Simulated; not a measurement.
# Ti3Al2: one candidate of a structure search

Where does this trial cell of Ti3Al2 go when cell and atoms are let free?

Program: an electronic-structure code. Level of theory: DFT PBE, scalar-relativistic, plane waves, PAW. These are calculated values, not measurements.

1 further run of the same task is left out (it didn't finish).

## 1. Starting point

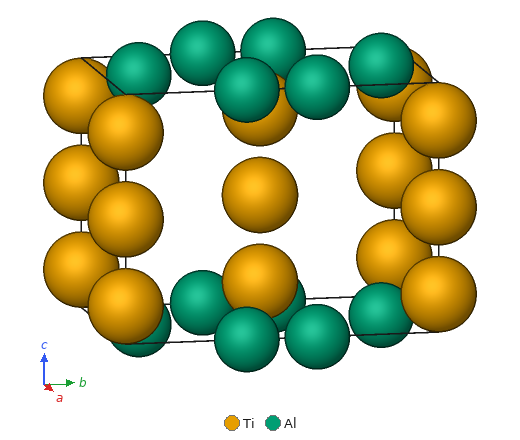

The starting structure, seen slightly off an axis (titanium amber, aluminium teal). Atoms on the faces are drawn again on the opposite ones. The cell drawn here is the conventional one.

Coordinates:

```cif
data_structure
_symmetry_space_group_name_H-M 'Cmmm'
_symmetry_Int_Tables_number 65
_cell_length_a 4.5359
_cell_length_b 6.9363
_cell_length_c 5.4951
_cell_angle_alpha 90.000
_cell_angle_beta 90.000
_cell_angle_gamma 90.000
_cell_volume 172.89
loop_
_atom_site_label
_atom_site_type_symbol
_atom_site_symmetry_multiplicity
_atom_site_Wyckoff_symbol
_atom_site_fract_x
_atom_site_fract_y
_atom_site_fract_z
_atom_site_occupancy
Ti1 Ti 4 k 0.00000 0.00000 0.15206 1
Ti2 Ti 2 d 0.00000 0.00000 0.50000 1
Al1 Al 4 i 0.50000 0.88744 0.00000 1
```

A structure generator made this guess: random cell by space group and Wyckoff sites (Cmmm, No. 65). Its size is a rough estimate.

## 2. The guess as it stands, on a coarse mesh

input.yaml

```yaml
crystal:
  lattice:
    - [2.26794539, -3.46815868, 0.0]
    - [2.26794539, 3.46815868, 0.0]
    - [0.0, 0.0, 5.49509665]
  atoms:
    - { symbol: Ti, position: [0.0, 0.0, 0.15205855] }
    - { symbol: Ti, position: [0.0, 0.0, 0.84794145] }
    - { symbol: Ti, position: [0.0, 0.0, 0.5] }
    - { symbol: Al, position: [0.6125552, 0.3874448, 0.0] }
    - { symbol: Al, position: [0.3874448, 0.6125552, 0.0] }
basis:
  ecutwfc: 420
kpoints:
  mp_grid: { grid: [4, 4, 4] }
hamiltonian:
  xc: pbe
scf:
  occupations: { method: gaussian, width: 0.1 }
  lower_state_search: "off"
output:
  forces: true
  stress: true
  eigenvalues: true
```

Started as:

```console
$ dft run input.yaml --threads 1 --pin off --max-ram 2560MiB --backend cpu --events-out ev --progress --plain --runs-dir out
```

What it wrote, cut to the lines that bear on the results:

```text
Warning: RAYON_NUM_THREADS=1 ignored (pool sized by the plan → 1); use --threads N
[...]
Pseudopotentials: kind: paw
Pseudopotential: Ti, paw, valence charge 12, recommended cutoff 420 eV (normal), Ti.paw
Pseudopotential: Al, paw, valence charge 3, recommended cutoff 420 eV (normal), Al.paw
Functional definition: PBE
[...]
Crystal: 5 atoms, lattice volume = 86.444 Å³
Basis set: ecut = 420 eV, 1687 PW (Γ), exchange–correlation on 60×60×80 points (8 copies of the dense FFT grid, shifted against one another)
Bands: 26, of which v1, the nominal top of the filled ones, is band 21 counted from 1 (20 counted from 0)
Symmetry: 8 space group operations
Space group: Cmmm (ITA 65), of the structure as read, at distance tolerance 4.4e-5 Å
[...]
SCF converged after 8 iterations
Free energy (F): -8555.773963 eV
[...]
E sigma→0 (E₀):  -8555.761963 eV
Entropy (-TS):   -0.024000 eV (-4.800 meV/atom)
Fermi energy:    10.452090 eV
[...]
--- Forces (eV/Å), atoms counted from 1 ---
  atom   1  Ti     0.00000000     0.00000000    10.77417312
  atom   2  Ti     0.00000000     0.00000000   -10.77417312
  atom   3  Ti     0.00000000     0.00000000     0.00000000
  atom   4  Al     0.00000000   -29.11938507     0.00000000
  atom   5  Al     0.00000000    29.11938507     0.00000000
[...]
--- Stress (GPa, compression-positive) ---
       21.023377       0.000000       0.000000
        0.000000      83.384913       0.000000
        0.000000       0.000000      85.028080
  P = ⅓ Tr σ = 63.1455 GPa (631.455 kbar)
--- Band table (eV; the first three rows and the last of 21) ---
[... band rows left out ...]
[...]
```

Wall time 2.4 s (1 thread of Intel Xeon at 2.60GHz (Ice Lake), shared host); peak memory 0.42 GiB.

From the probe: pressure 63.1 GPa, largest force 29.12 eV/Å, gap on this mesh none (metal). A guess like this is first relaxed loosely on the coarse mesh.

(Part 1 of 4 ends here.)
